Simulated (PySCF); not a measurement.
**C₅H₇ClN₂Si (SMILES C=Cc1nccn1[SiH2]Cl): density, localisation and related maps**

The calculation's input:

```
{"job": {"kind": "uv", "xc": "CAM-B3LYP", "basis": "def2-SVPD", "nstates": 8, "ntriplets": 3}, "charge": 0, "multiplicity": 1}
C      2.621023    -0.928747    -0.635043
C      1.321077    -0.948007    -0.358224
C      0.574624     0.241309    -0.040993
N      1.080149     1.442670     0.064512
C      0.047151     2.265847     0.374526
C     -1.106712     1.549836     0.456452
N     -0.789001     0.236752     0.191632
Si    -1.883074    -1.127525     0.132768
Cl    -3.727869    -0.441283     0.496013
H      3.166645    -1.826396    -0.867974
H      3.161502     0.001517    -0.630938
H      0.759011    -1.872601    -0.357645
H      0.203008     3.316588     0.517707
H     -2.110270     1.849926     0.675181
H     -1.497251    -2.063146     1.183997
H     -1.827612    -1.687796    -1.213382
```

Run with:

```sh
OMP_NUM_THREADS=1 python probes_run.py task.json out
```

Geometry: GFN2-xTB.

Theory: PySCF, CAM-B3LYP/def2-SVPD, SCF density, gas phase.

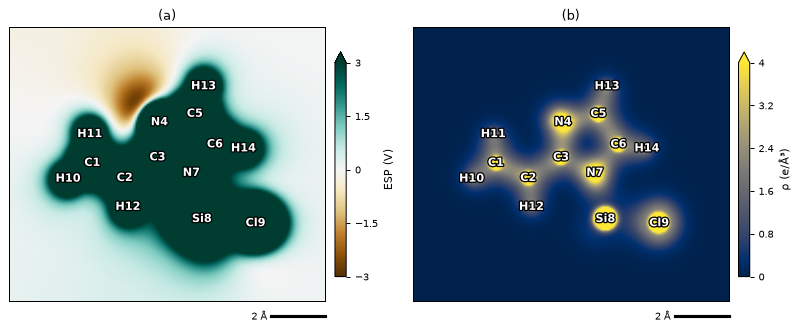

Figure 1. (a) molecular electrostatic potential; (b) total electron density on the plane of atoms C6, C5 and H13.

> Describe what can be read from this map.

- Atoms in the plane: C, N, Si, Cl and H.
- C–N (1.31 Å): the density is about 2.6 e/Å³ at the midpoint.
- C–C (1.33 Å): the density is about 2.3 e/Å³ at the midpoint.
- Si–N (1.75 Å): ρ at the midpoint is about 1.1 e/Å³.
- Si–Cl (2.00 Å): ρ is about 0.96 e/Å³ halfway.
- C–H (1.07 Å): ρ is about 2.1 e/Å³ halfway.
- In this plane, outside the dense part of the molecule, the potential is most negative (−2.7 V) near N4.

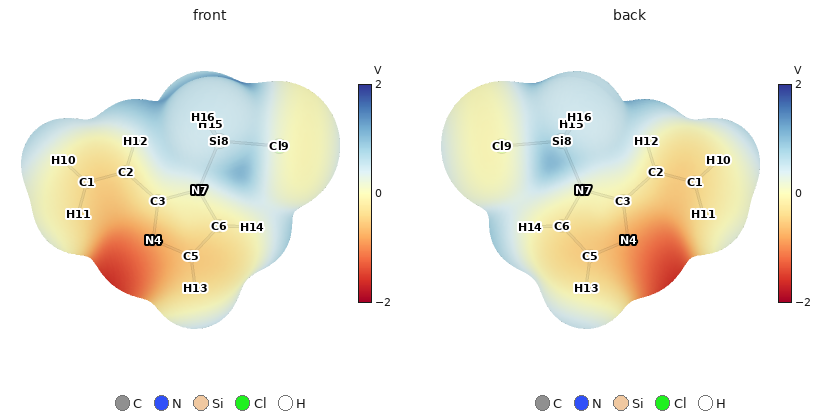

Figure 2. The molecular electrostatic potential painted on the density surface at 0.001 e/bohr³, seen from the front and from behind; the colour scale runs from red (negative) to blue (positive).

> Which sites attract a positive test charge, and which a negative one?

A positive charge is drawn to the negative regions and a negative charge to the positive ones. The most negative region (about −1.6 V, or −37 kcal/mol for a unit charge) lies over N4, the most positive (about +1.4 V, or +32 kcal/mol for a unit charge) over Si8. N4 is a likely acceptor of a hydrogen bond.

> How polar is the molecule by this calculation?

Its dipole moment is 2.53 D.

Run time: the TDDFT CAM-B3LYP/def2-SVPD run behind this (16 atoms in its input) needed 80 s of wall time on one thread of Arm Neoverse V2, with a peak memory of 1.2 GiB. The host was shared with other jobs.
